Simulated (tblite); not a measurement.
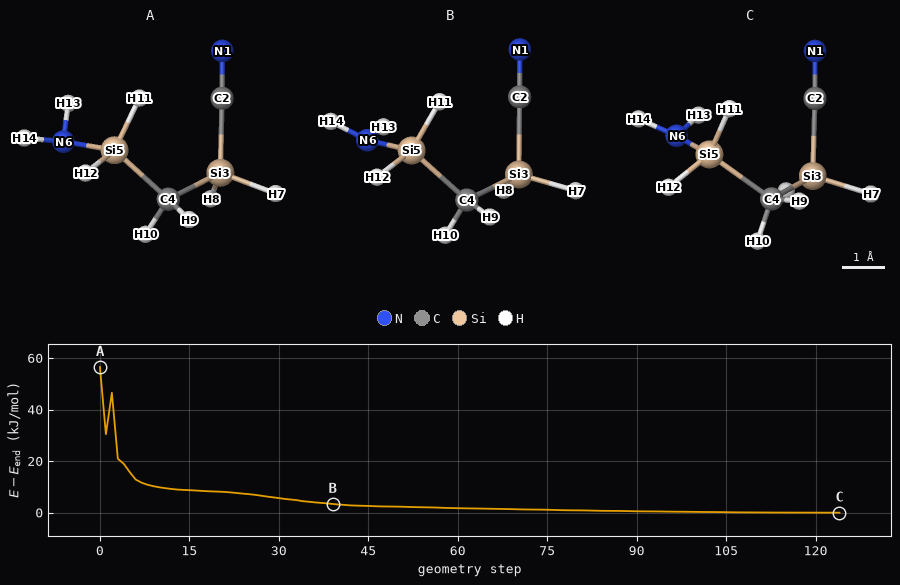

Frames of a relaxation of C$_{2}$H$_{8}$N$_{2}$Si$_{2}$, marked on the history of the run. Style: ball-and-stick. Shown at a tilt.

Computed with GFN2-xTB geometry optimisation, gas phase in tblite 0.8.0. 

> What happens along the run?

H13 moves most after the best rigid fit: 0.81 Å. By element the largest moves are H 0.81 Å, N 0.35 Å, Si 0.24 Å, C 0.23 Å. Among the contacts that change: C4–Si5 1.832 → 1.910 Å, C2–Si3 1.799 → 1.872 Å, Si3–C4 1.832 → 1.892 Å, Si5–N6 1.777 → 1.723 Å. Bond angles that change, for instance: Si5–N6–H14 107.4° → 117.6°, C2–Si3–H8 113.0° → 104.7°, Si5–N6–H13 111.4° → 118.2°. Among other motions, groups turn about C4–Si5 by about 40°, Si5–N6 by about 35°, Si3–C4 by about 25°. The energy falls by 56.5 kJ/mol in 124 geometry steps. Cost: 1.4 s on 1 thread of Arm Neoverse N1, with other jobs on the host. From step 0 to 39: H13 moves most (0.72 Å), energy −53.1 kJ/mol. From step 39 to 124: H10 moves most (0.53 Å), energy −3.39 kJ/mol.

```
step  E − E(0), kJ/mol
   0              0.00
   1            -26.08
   2             -9.97
   3            -35.56
   4            -37.59
   5            -40.79
   6            -43.67
   7            -44.90
   8            -45.70
   9            -46.26
  10            -46.69
  16            -47.92
  22            -48.68
  28            -50.26
  34            -52.07
  40            -53.37
  46            -54.01
  52            -54.31
  58            -54.68
  64            -54.94
  70            -55.21
  76            -55.45
  82            -55.69
  88            -55.89
  94            -56.06
 100            -56.23
 106            -56.37
 112            -56.46
 118            -56.50
 124            -56.52
```
